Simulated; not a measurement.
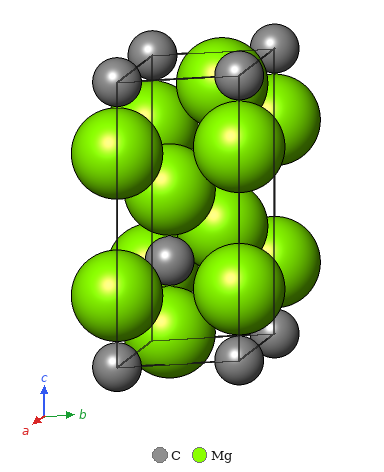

View slightly off an axis, drawn as a space-filling model. The edges of the conventional unit cell are marked.

Mg$_{2}$C, space group R-3m (No. 166), a = 3.834 Å, b = 3.834 Å, c = 8.921 Å, α = 90.00°, β = 90.00°, γ = 120.00°. The structure was taken from a structure type filled with these elements by a generator (whether the compound takes this form wasn't checked). The cell was then strained or its atoms displaced on purpose. It was run through an electronic-structure code as a DFT input.

This one geometry was computed with an electronic-structure code (DFT, plane waves, PAW) at three levels of theory: r2SCAN, HSE06 and PBE. It was relaxed with r2SCAN and then strained.

Which level gives the highest pressure at this volume, and what does that say about its equilibrium volume?

Highest: PBE (7.9 GPa), which points to the largest equilibrium volume. Lowest, with the smallest volume: r2SCAN (5.9 GPa) and HSE06 (5.4 GPa). Levels within 0.5 GPa of each other can't be told apart.

How does the band gap change with the level of theory?

PBE: a gap of 0.57 eV, indirect; r2SCAN: a gap of 0.94 eV, indirect; HSE06: a gap of 1.27 eV, indirect.

Collect the results in a table.

| level | cutoff (eV) | k-mesh of the run's cell | gap (eV) | pressure (GPa) |
| --- | --- | --- | --- | --- |
| r2SCAN | 500 | 8×8×8 | 0.94 | 5.9 |
| HSE06 | 420 | 6×6×6 | 1.27 | 5.4 |
| PBE | 420 | 8×8×8 | 0.57 | 7.9 |

Gaps are taken on the k-mesh, the band path or extra points of each run.

Wall-clock times with 3 atoms in the input: PBE single point, 1.1 s; r2SCAN single point, 2.5 s; HSE06 single point, 41 s. They ran on 2 threads (processor not recorded). This isn't a like-for-like benchmark. The program was a development build.
